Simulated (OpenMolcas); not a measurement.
**A workflow on HS− (SMILES [SH-])**

We compute the energy (UHF/3-21G), then a single-point energy (CASSCF(2,2)/3-21G), then the energy (CASPT2(2,2)/3-21G), then the energy (SC-NEVPT2(2,2)/3-21G), then the energy (MRCI(2,2)/3-21G) of HS−. 

The results are computed with OpenMolcas 26.06.

## Step 1: The structure to begin with

The species is HS− (2 atoms), meant as a singlet with charge -1. As SMILES, `[SH-]`. The S1–H2 distance was set to 2.019 Å, away from the relaxed value.

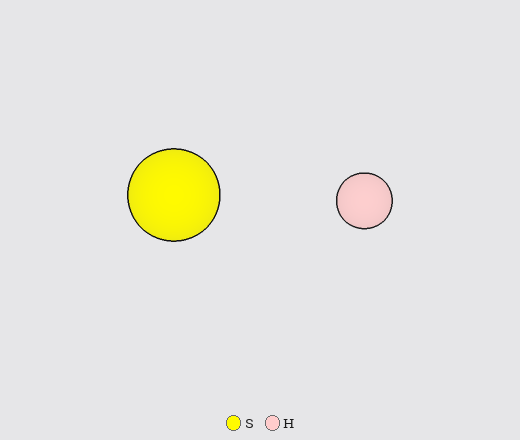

Viewed from a chosen angle; sulfur yellow, hydrogen pink.

## Step 2: The energy at UHF/3-21G (run 1)

The input, step1.input:

```
&GATEWAY
  BasLib = $CurrDir
  Coord
  2
  angstrom
  S        1.149442      -0.375814       0.591022
  H       -0.574700       0.187900      -0.295500
  Basis = 3-21G
  Group = NoSym

&SEWARD

&SCF
  UHF
  Charge = -1
  Scramble = 0.25
  PrOrbitals = 1 1
```

The basis set 3-21G is read from a file made from the Basis Set Exchange's data (not shown).

On the command line:

```console
$ export MOLCAS_MEM=1860
$ pymolcas step1.input > step1.log
```

What it wrote (excerpt; [...] marks lines left out):

```text
--- Start Module: gateway ---
[...]
--- Stop Module: gateway /rc=_RC_ALL_IS_WELL_ ---
--- Start Module: seward ---
[...]
      Basis functions           15
--- Stop Module: seward /rc=_RC_ALL_IS_WELL_ ---
--- Start Module: scf ---
[...]
       Convergence after  51 Iterations
[...]
::    Total SCF energy                               -396.0887624282
[...]
      Total spin, S                                     0.3373660902
[...]
      Total electronic charge=   18.000000
      Total            charge=   -1.000000
[...]
      Dipole Moment (debye):
      Origin of the operator (angstrom)=    1.0968   -0.3586    0.5639
                   X=  5.1249E-01               Y= -1.6756E-01               Z=  2.6352E-01           Total=  6.0014E-01
      Center of Charge (angstrom)
[...]
--- Stop Module: scf /rc=_RC_ALL_IS_WELL_ ---
[...]
```

Run time: 2.5 s. Hardware: 1 thread of Arm Neoverse V1, shared host; peak memory 0.37 GiB.

## Step 3: A single-point energy at CASSCF(2,2)/3-21G (run 2)

The input, step2.input:

```
>>> EXPORT MOLCAS_PRINT=2

&GATEWAY
  BasLib
  $CurrDir
  Coord
  2
  angstrom
  S        1.149442      -0.375814       0.591022
  H       -0.574700       0.187900      -0.295500
  Basis
  3-21G
  Group
  NoSym

&SEWARD

&RASSCF
  FileOrb
  $CurrDir/step1.UnaOrb
  Spin
  1
  Nactel
  2 0 0
  Inactive
  8
  Ras2
  2
  OrbListing
  Nothing
```

The basis set 3-21G is read from a file made from the Basis Set Exchange's data (not shown).

On the command line:

```console
$ export MOLCAS_MEM=1860
$ pymolcas step2.input > step2.log
```

What it wrote (excerpt; [...] marks lines left out):

```text
--- Start Module: gateway ---
[...]
--- Stop Module: gateway /rc=_RC_ALL_IS_WELL_ ---
--- Start Module: seward ---
[...]
      Basis functions           15
--- Stop Module: seward /rc=_RC_ALL_IS_WELL_ ---
--- Start Module: rasscf ---
[...]
      Number of active orbitals                  2
[...]
      Spin quantum number                      0.0
[...]
      Active orbitals                            2
[...]
      Number of CSFs                             3
[...]
      Number of root(s) required                 1
[...]
      Convergence after  9 iterations
[...]
      printout of CI-coefficients larger than  0.05 for root  1
      energy=    -396.122015
      conf/sym  11     Coeff  Weight
             1  20   0.95958 0.92079
             3  02  -0.28144 0.07921
      Natural orbitals and occupation numbers for root  1
      sym 1:   1.841588   0.158412
      ************************************************************************************************************************
      *                                                    Final results                                                     *
[...]
::    RASSCF root number  1 Total energy:   -396.12201539
[...]
      Total electronic charge=   18.000000
      Total            charge=   -1.000000
[...]
      Dipole Moment (debye):
      Origin of the operator (angstrom)=    1.0968   -0.3586    0.5639
                   X=  5.0681E-01               Y= -1.6570E-01               Z=  2.6059E-01           Total=  5.9349E-01
      Center of Charge (angstrom)
[...]
--- Stop Module: rasscf /rc=_RC_ALL_IS_WELL_ ---
[...]
```

It took 1.7 s on 1 thread of Arm Neoverse V1, shared host; peak memory 0.37 GiB.

## Step 4: The energy at CASPT2(2,2)/3-21G (run 3)

The input, step3.input:

```
&GATEWAY
  BasLib=$CurrDir
  Coord
  2
  angstrom
  S        1.149442      -0.375814       0.591022
  H       -0.574700       0.187900      -0.295500
  Basis=3-21G
  Group=NoSym

&SEWARD

&RASSCF
  FileOrb=$CurrDir/step2.RasOrb
  Spin=1
  Nactel=2 0 0
  Inactive=8
  Ras2=2
  OrbListing=Nothing

&CASPT2
  Imaginary=0.1
  Frozen=5
```

The basis set 3-21G is read from a file made from the Basis Set Exchange's data (not shown).

On the command line:

```console
$ export MOLCAS_MEM=1860
$ pymolcas step3.input > step3.log
```

What it wrote (excerpt; [...] marks lines left out):

```text
--- Start Module: gateway ---
[...]
--- Stop Module: gateway /rc=_RC_ALL_IS_WELL_ ---
[...]
      Basis functions           15
[...]
--- Start Module: rasscf ---
[...]
      Number of active orbitals                  2
[...]
      Spin quantum number                      0.0
[...]
      Active orbitals                            2
[...]
      Number of CSFs                             3
[...]
      Number of root(s) required                 1
[...]
      Convergence after  4 iterations
[...]
      printout of CI-coefficients larger than  0.05 for root  1
      energy=    -396.122015
      conf/sym  11     Coeff  Weight
             1  20   0.95958 0.92079
             3  02  -0.28144 0.07921
      Natural orbitals and occupation numbers for root  1
      sym 1:   1.841587   0.158413
      ************************************************************************************************************************
      *                                                    Final results                                                     *
[...]
::    RASSCF root number  1 Total energy:   -396.12201539
[...]
      Total electronic charge=   18.000000
      Total            charge=   -1.000000
[...]
      Dipole Moment (debye):
      Origin of the operator (angstrom)=    1.0968   -0.3586    0.5639
                   X=  5.0680E-01               Y= -1.6570E-01               Z=  2.6058E-01           Total=  5.9347E-01
      Center of Charge (angstrom)
[...]
--- Stop Module: rasscf /rc=_RC_ALL_IS_WELL_ ---
--- Start Module: caspt2 ---
[...]
 ###    WARNING: User changed nr of frozen orbitals.                         ###
 ###############################################################################
[...]
      E2 (Variational):          -0.0358911954
      Total energy:            -396.1579065840
[...]
      Reference weight:           0.98390
[...]
::    CASPT2 Root  1     Total energy:   -396.15790658
[...]
--- Stop Module: caspt2 /rc=_RC_ALL_IS_WELL_ ---
[...]
```

It took 1.7 s on 1 thread of Arm Neoverse V1, shared host; peak memory 0.37 GiB.

## Step 5: The energy at SC-NEVPT2(2,2)/3-21G (run 4)

The input, step4.input:

```
&GATEWAY
  BasLib=$CurrDir
  Coord
  2
  angstrom
  S        1.149442      -0.375814       0.591022
  H       -0.574700       0.187900      -0.295500
  Basis=3-21G
  Group=NoSym

&SEWARD

&RASSCF
  FileOrb=$CurrDir/step2.RasOrb
  Spin=1
  Nactel=2 0 0
  Inactive=8
  Ras2=2
  OrbListing=Nothing

&CASPT2
  SC-NEVPT2
  Frozen=5
```

The basis set 3-21G is read from a file made from the Basis Set Exchange's data (not shown).

On the command line:

```console
$ export MOLCAS_MEM=1860
$ pymolcas step4.input > step4.log
```

What it wrote (excerpt; [...] marks lines left out):

```text
--- Start Module: gateway ---
[...]
--- Stop Module: gateway /rc=_RC_ALL_IS_WELL_ ---
[...]
      Basis functions           15
[...]
--- Start Module: rasscf ---
[...]
      Number of active orbitals                  2
[...]
      Spin quantum number                      0.0
[...]
      Active orbitals                            2
[...]
      Number of CSFs                             3
[...]
      Number of root(s) required                 1
[...]
      Convergence after  4 iterations
[...]
      printout of CI-coefficients larger than  0.05 for root  1
      energy=    -396.122015
      conf/sym  11     Coeff  Weight
             1  20   0.95958 0.92079
             3  02  -0.28144 0.07921
      Natural orbitals and occupation numbers for root  1
      sym 1:   1.841587   0.158413
      ************************************************************************************************************************
      *                                                    Final results                                                     *
[...]
::    RASSCF root number  1 Total energy:   -396.12201539
[...]
      Total electronic charge=   18.000000
      Total            charge=   -1.000000
[...]
      Dipole Moment (debye):
      Origin of the operator (angstrom)=    1.0968   -0.3586    0.5639
                   X=  5.0680E-01               Y= -1.6570E-01               Z=  2.6058E-01           Total=  5.9347E-01
      Center of Charge (angstrom)
[...]
--- Stop Module: rasscf /rc=_RC_ALL_IS_WELL_ ---
--- Start Module: caspt2 ---
[...]
 ###    WARNING: User changed nr of frozen orbitals.                         ###
 ###############################################################################
[...]
      E2 (Variational):          -0.0356354752
[...]
      E2 (Variational):          -0.0356294760
      Total energy:            -396.1576448646
[...]
      Reference weight:           0.98419
[...]
::    SC-NEVPT2 Root  1     Total energy:   -396.15764486
[...]
--- Stop Module: caspt2 /rc=_RC_ALL_IS_WELL_ ---
[...]
```

Run time: 1.7 s. Hardware: 1 thread of Arm Neoverse V1, shared host; peak memory 0.37 GiB.

## Step 6: A single-point energy at MRCI(2,2)/3-21G (run 5)

The input, step5.input:

```
* HS MRCI
>>> EXPORT MOLCAS_PRINT=2

&GATEWAY
 BASLIB = $CurrDir
 COORD
 2
 angstrom
 S        1.149442      -0.375814       0.591022
 H       -0.574700       0.187900      -0.295500
 BASIS = 3-21G
 GROUP = NoSym

&SEWARD

&RASSCF
 FILEORB = $CurrDir/step2.RasOrb
 SPIN = 1
 NACTEL = 2 0 0
 INACTIVE = 8
 RAS2 = 2
 ORBLISTING = Nothing

&MOTRA
 LUMORB
 FROZEN = 5

&GUGA
 ELECTRONS = 8
 SPIN = 1
 INACTIVE = 3
 ACTIVE = 2
 CIALL = 1

&MRCI
 SDCI
```

The basis set 3-21G is read from a file made from the Basis Set Exchange's data (not shown).

On the command line:

```console
$ export MOLCAS_MEM=1860
$ pymolcas step5.input > step5.log
```

What it wrote (excerpt; [...] marks lines left out):

```text
--- Start Module: gateway ---
[...]
--- Stop Module: gateway /rc=_RC_ALL_IS_WELL_ ---
[...]
      Basis functions           15
[...]
      Number of active orbitals                  2
[...]
      Spin quantum number                      0.0
[...]
      Active orbitals                            2
[...]
      Number of CSFs                             3
[...]
      Number of root(s) required                 1
[...]
      Convergence after  4 iterations
[...]
      printout of CI-coefficients larger than  0.05 for root  1
      energy=    -396.122015
      conf/sym  11     Coeff  Weight
             1  20   0.95958 0.92079
             3  02  -0.28144 0.07921
      Natural orbitals and occupation numbers for root  1
      sym 1:   1.841587   0.158413
      ************************************************************************************************************************
      *                                                    Final results                                                     *
[...]
::    RASSCF root number  1 Total energy:   -396.12201539
[...]
      Dipole Moment (debye):
      Origin of the operator (angstrom)=    1.0968   -0.3586    0.5639
                   X=  5.0680E-01               Y= -1.6570E-01               Z=  2.6058E-01           Total=  5.9347E-01
      Center of Charge (angstrom)
[...]
      *** WARNING: Default frozen orbitals is overwritten by user input.
      *** Default values:   5
[...]
--- Start Module: guga ---
[...]
--- Stop Module: guga /rc=_RC_ALL_IS_WELL_ ---
--- Start Module: mrci ---
[...]
       (But an ACPF correction will be computed)
       USE THE DEFAULT ACPF G-VALUE GFAC=  0.25000000000000000
[...]
                      CI ENERGY:  -396.16407858
[...]
                ACPF CORRECTION:    -0.00072722
[...]
      Total electronic charge=   18.000000
      Total            charge=   -1.000000
[...]
     ACPF CORRECTION:     -0.00072722
[...]
  CI State   1     Total energy:   -396.16407858     QDav:     -0.00097525     QACPF:     -0.00072722
[...]
--- Stop Module: mrci /rc=_RC_ALL_IS_WELL_ ---
[...]
```

It took 1.8 s on 1 thread of Arm Neoverse V1, shared host; peak memory 0.37 GiB.

## Step 7: Outcome

| quantity | value |
| --- | --- |
| run 1, UHF/3-21G: total energy | -396.08876 Eh |
| run 1, UHF/3-21G: HOMO energy | -1.79 eV |
| run 1, UHF/3-21G: LUMO energy | 9.05 eV |
| run 1, UHF/3-21G: HOMO–LUMO gap (to an unbound level, set by the basis) | 10.84 eV |
| run 1, UHF/3-21G: ⟨S²⟩ | 0.451 |
| run 2, CASSCF(2,2)/3-21G: total energy | -396.12202 Eh |
| run 3, CASPT2(2,2)/3-21G: total energy | -396.15791 Eh |
| run 4, SC-NEVPT2(2,2)/3-21G: total energy | -396.15764 Eh |
| run 5, MRCI(2,2)/3-21G: total energy | -396.16408 Eh |

What this shows: ⟨S²⟩ (run 1, UHF/3-21G) is 0.45 where a pure singlet has 0.00: the reference is spin-contaminated.
